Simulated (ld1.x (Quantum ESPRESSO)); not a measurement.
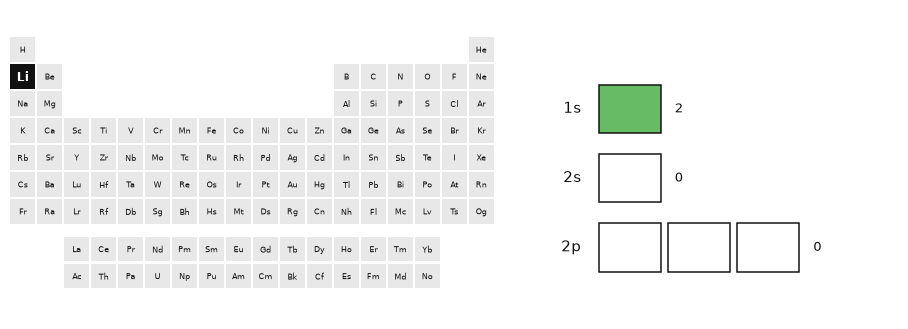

Fig. 1: Left, the place of lithium in the periodic table; right, the valence shells of the reference configuration: a box for each of the 2l + 1 orbitals, shaded by the share of the shell that is filled, with the electron count at the right.

Pseudopotential generation, with input and output: Li

Lithium (Li, Z = 3), core none, reference valence 1s2 2s0 2p0 (an ion of charge +1), valence charge 3. Computed at this level: PAW potential, PBE, non-relativistic, made with ld1.x (Quantum ESPRESSO) 7.5.

Key numbers:

- outcome: generated, but the overlap operator is not positive, so unusable
- configuration tests: test run stopped at test 1 of 4 (negative rho)
- lowest eigenvalue of the overlap operator S in a Bessel basis (separate test): -6.3 (d channel); it is negative, so in a basis up to 400 Ry S is not positive definite
- density cutoff estimated by the generator: 184 Ry
- range over which the phases arctan(r u′/u) at the test radius agree within 0.05 rad (a looser test near the poles than one of phase shifts): s: up to about 2.2 Ry; p: up to about 0.1 Ry; d: up to about 0.3 Ry
- hardware: 1 CPU thread, shared host
- wall time: 0.56 s

Notes:

The d channel couldn't be tested for ghost states or cutoffs, since the overlap operator isn't positive definite there.

Input:
```
 &input
   title='Li', zed=3., rel=0, dft='PBE', iswitch=3,
   config='[He] 2s0 2p0 3d-2',
   nld=3, rlderiv=4.95, eminld=-6.0, emaxld=5.0, deld=0.02
 /
 &inputp
   pseudotype=3, lpaw=.true., tm=.true., lloc=-1, rcloc=2.55,
   nlcc=.false.,
   which_augfun='PSQ', rmatch_augfun_nc=.true.,
   file_pseudopw='Li.UPF', file_wfcaegen='ae.wfc', file_wfcncgen='nc.wfc', file_beta='beta', file_chi='chi', file_wfcusgen='us.wfc'
 /
6
1S  1  0   2.00   0.00  1.20  1.25  0.0
2S  2  0   0.00   0.00  1.20  1.25  0.0
2P  2  1   0.00   0.00  4.10  4.55  0.0
2P  2  1   0.00  -0.05  4.10  4.55  0.0
3D  3  2  -2.00   0.05  3.70  4.10  0.0
3D  3  2  -2.00   1.35  3.70  4.10  0.0
 &test
   configts(1)='1s2 2s0 2p0'
 /
```

Input of the test run:
```
 &input
   title='Li', zed=3., rel=0, dft='PBE', iswitch=2,
   config='[He] 2s0 2p0 3d-2'
 /
 &test
   file_pseudo='Li.UPF', nconf=5,
   configts(1)='1s2 2s0 2p0',
   configts(2)='1s2 2s1 2p0',
   configts(3)='1s2 2s0.5 2p0',
   configts(4)='1s2 2s0 2p1',
   configts(5)='1s1 2s1 2p0'
 /
```

Command:
```bash
ld1.x < Li.in > Li.out
```

The program's output:
```
     Program LD1 v.7.5
     --------------------------- All-electron run ----------------------------

     Li

     atomic number is  3.00
     dft =PBE   lsd =0 sic =0 latt =0  beta=0.20 tr2=1.0E-14
     Exchange-correlation= PBE
                           (   1   4   3   4   0   0   0)
     mesh =1017 r(mesh) =  99.62247 a.u. xmin = -7.00 dx = 0.01250
     1 Ry =  13.60569312 eV

     n l     nl                  e(Ry)          e(Ha)          e(eV)
     1 0     1S 1( 2.00)        -4.4400        -2.2200       -60.4094
     2 0     2S 1( 0.00)        -0.4992        -0.2496        -6.7914
     2 1     2P 1( 0.00)        -0.3490        -0.1745        -4.7489

     final scf error:  3.7E-15 reached in  24 iterations

     Etot =     -14.513626 Ry,      -7.256813 Ha,    -197.467948 eV

     Ekin =      14.430368 Ry,       7.215184 Ha,     196.335163 eV
     Encl =     -32.178917 Ry,     -16.089458 Ha,    -437.816465 eV
     Eh   =       6.557256 Ry,       3.278628 Ha,      89.216019 eV
     Exc  =      -3.322335 Ry,      -1.661167 Ha,     -45.202665 eV

     normalization and overlap integrals

     s(1S/1S) =  1.000000  <r> =   0.5790  <r2> =    0.4599  r(max) =   0.3593
     s(2S/2S) =  1.000000  <r> =   3.1883  <r2> =   12.1237  r(max) =   2.5254
     s(2P/2P) =  1.000000  <r> =   3.4358  <r2> =   14.6903  r(max) =   2.5254

     ------------------------ End of All-electron run ------------------------

     --------------------- Generating PAW atomic setup --------------------

      Generating local potential from pseudized AE potential:
      Matching radius rcloc =   2.5500

      Local pseudo, rcloc= 2.525 Estimated cut-off energy=     3.60 Ry

      Computing core charge for PAW:
      Integrated core pseudo-charge :   0.00
      Wfc-us  1S rcutus= 1.254  Estimated cut-off energy=    32.98 Ry
      Wfc-us  2S rcutus= 1.254  Estimated cut-off energy=    72.29 Ry
      Wfc-us  2P rcutus= 4.602  Estimated cut-off energy=     3.77 Ry
      Wfc-us  2P rcutus= 4.602  Estimated cut-off energy=     7.06 Ry
      Wfc-us  3D rcutus= 4.061  Estimated cut-off energy=     6.51 Ry
      Wfc-us  3D rcutus= 4.061  Estimated cut-off energy=    11.98 Ry

     Required augmentation: PSQ   radius:    4.550000

     Q pseudized with Bessel functions
     Expected ecutrho=     183.9642 due to l1=  0   l2=  2

     Estimated PAW energy =  -14.513626 Ryd

     The PAW screened D coefficients
    -4.93216    -1.15391     0.00000     0.00000     0.00000     0.00000
    -1.15391    -1.17411     0.00000     0.00000     0.00000     0.00000
     0.00000     0.00000    -0.11278    -0.02426     0.00000     0.00000
     0.00000     0.00000    -0.02426    -0.04334     0.00000     0.00000
     0.00000     0.00000     0.00000     0.00000    -0.00102    -0.00133
     0.00000     0.00000     0.00000     0.00000    -0.00133    -0.04584

     The PAW descreened D coefficients (US)
    -4.18094    -1.35220     0.00000     0.00000     0.00000     0.00000
    -1.35220    -1.38876     0.00000     0.00000     0.00000     0.00000
     0.00000     0.00000     0.23250     0.10866     0.00000     0.00000
     0.00000     0.00000     0.10866    -0.17121     0.00000     0.00000
     0.00000     0.00000     0.00000     0.00000     0.02143     0.03478
     0.00000     0.00000     0.00000     0.00000     0.03478    -0.11198

     ------------------- End of pseudopotential generation -------------------

     --------------------------- All-electron run ----------------------------

     Li

     atomic number is  3.00
     dft = SLA  PW   PBX  PBC   lsd =0 sic =0 latt =0  beta=0.20 tr2=1.0E-14
     Exchange-correlation=  SLA  PW   PBX  PBC
                           (   1   4   3   4   0   0   0)
     mesh =1017 r(mesh) =  99.62247 a.u. xmin = -7.00 dx = 0.01250
     1 Ry =  13.60569312 eV

     n l     nl                  e(Ry)          e(Ha)          e(eV)
     1 0     1S 1( 2.00)        -4.4400        -2.2200       -60.4094
     2 0     2S 1( 0.00)        -0.4992        -0.2496        -6.7914
     2 1     2P 1( 0.00)        -0.3490        -0.1745        -4.7489

     final scf error:  3.7E-15 reached in  24 iterations

     Etot =     -14.513626 Ry,      -7.256813 Ha,    -197.467948 eV

     Ekin =      14.430368 Ry,       7.215184 Ha,     196.335163 eV
     Encl =     -32.178917 Ry,     -16.089458 Ha,    -437.816465 eV
     Eh   =       6.557256 Ry,       3.278628 Ha,      89.216019 eV
     Exc  =      -3.322335 Ry,      -1.661167 Ha,     -45.202665 eV

     normalization and overlap integrals

     s(1S/1S) =  1.000000  <r> =   0.5790  <r2> =    0.4599  r(max) =   0.3593
     s(2S/2S) =  1.000000  <r> =   3.1883  <r2> =   12.1237  r(max) =   2.5254
     s(2P/2P) =  1.000000  <r> =   3.4358  <r2> =   14.6903  r(max) =   2.5254

     ------------------------ End of All-electron run ------------------------

     Computing logarithmic derivative in   4.92910
     Computing logarithmic derivative in   4.92910
     Computing the partial wave expansion
     R is outside the sphere for l=    0 j= 0.00
     R is outside the sphere for l=    0 j= 0.00
     R is outside the sphere for l=    1 j= 0.00
     R is outside the sphere for l=    1 j= 0.00
     R is outside the sphere for l=    2 j= 0.00
     R is outside the sphere for l=    2 j= 0.00

     ---------------------- Testing the pseudopotential ----------------------

     Li

     atomic number is  3.00   valence charge is  3.00
     dft = SLA  PW   PBX  PBC   lsd =0 sic =0 latt =0  beta=0.20 tr2=1.0E-14
     mesh =1017 r(mesh) =  99.62247 xmin = -7.00 dx = 0.01250

     n l     nl             e AE (Ry)        e PS (Ry)    De AE-PS (Ry)
     1 0     1S   1( 2.00)       -4.44001       -4.44001        0.00000
     2 0     2S   1( 0.00)       -0.49916       -0.49916        0.00000
     2 1     2P   1( 0.00)       -0.34904       -0.34904        0.00000

     eps = 2.1E-17  iter =  1

     Etot =     -14.513626 Ry,      -7.256813 Ha,    -197.467948 eV
     Etotps =   -14.513626 Ry,      -7.256813 Ha,    -197.467946 eV

     Ekin =      14.430380 Ry,       7.215190 Ha,     196.335320 eV
     Encl =     -32.178928 Ry,     -16.089464 Ha,    -437.816621 eV
     Ehrt =       6.557256 Ry,       3.278628 Ha,      89.216019 eV
     Ecxc =      -3.322335 Ry,      -1.661167 Ha,     -45.202665 eV

     ---------------------- End of pseudopotential test ----------------------
```

Output of the test run (extracts):
```
     ---------------------- Testing the pseudopotential ----------------------

     Li

     atomic number is  3.00   valence charge is  3.00
     dft =SLA  PW   PBX  PBC   lsd =0 sic =0 latt =0  beta=0.20 tr2=1.0E-14
     mesh =1017 r(mesh) =  99.62247 xmin = -7.00 dx = 0.01250

     n l     nl             e AE (Ry)        e PS (Ry)    De AE-PS (Ry)
     1 0     1S   1( 2.00)       -4.44001       -4.44001       -0.00000
     2 0     2S   1( 0.00)       -0.49916       -0.49916       -0.00000
     2 1     2P   1( 0.00)       -0.34904       -0.34904       -0.00000

     eps = 2.5E-16  iter =  1

     Etot =     -14.513627 Ry,      -7.256813 Ha,    -197.467953 eV
     Etotps =   -14.513626 Ry,      -7.256813 Ha,    -197.467946 eV

     Ekin =      14.430380 Ry,       7.215190 Ha,     196.335321 eV
     Encl =     -32.178928 Ry,     -16.089464 Ha,    -437.816621 eV
     Ehrt =       6.557256 Ry,       3.278628 Ha,      89.216019 eV
     Ecxc =      -3.322335 Ry,      -1.661167 Ha,     -45.202665 eV

     ---------------------- End of pseudopotential test ----------------------
```

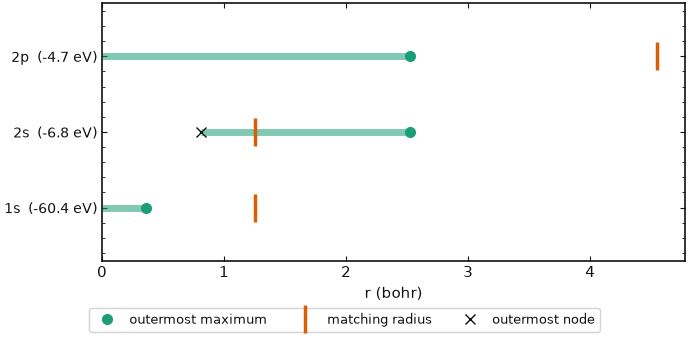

Fig. 2: Outer shells of the all-electron reference atom: each bar runs from the outermost node (or the nucleus) to the outermost maximum of u(r); the tick is the radius chosen for the pseudo-wave. Shells without a tick have no pseudo-wave of their own. Levels, nodes and maxima are from ld1.x, non-relativistic.

- Radii against the shells: 1s: 1.25 bohr, outside the maximum; 2s: 1.25 bohr, between node and maximum; 2p: 4.55 bohr, outside the maximum. The d channel couldn't be tested for ghost states or cutoffs, since the overlap operator isn't positive definite there.

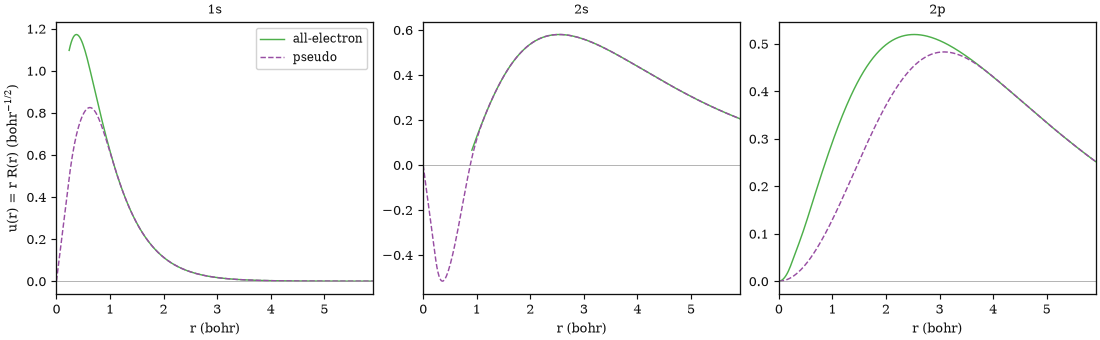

Fig. 3: All-electron valence functions (solid) with their pseudo partners (dashed). The innermost oscillations of some all-electron curves aren't drawn. Reference configuration 1s2 2s0 2p0.

- Matching radii: 1s at 1.25 bohr; 2s at 1.25 bohr; 2p at 4.55 bohr. The curves merge smoothly, so the plot gives these only roughly.
- Nodes of the pseudo-waves: 1s has no node; 2s has a node at about 0.9 bohr; 2p has no node. A node in 2s is allowed, since a lower shell of the same l is also in the valence. The potential isn't sound: its overlap operator has a negative eigenvalue, -6.3.
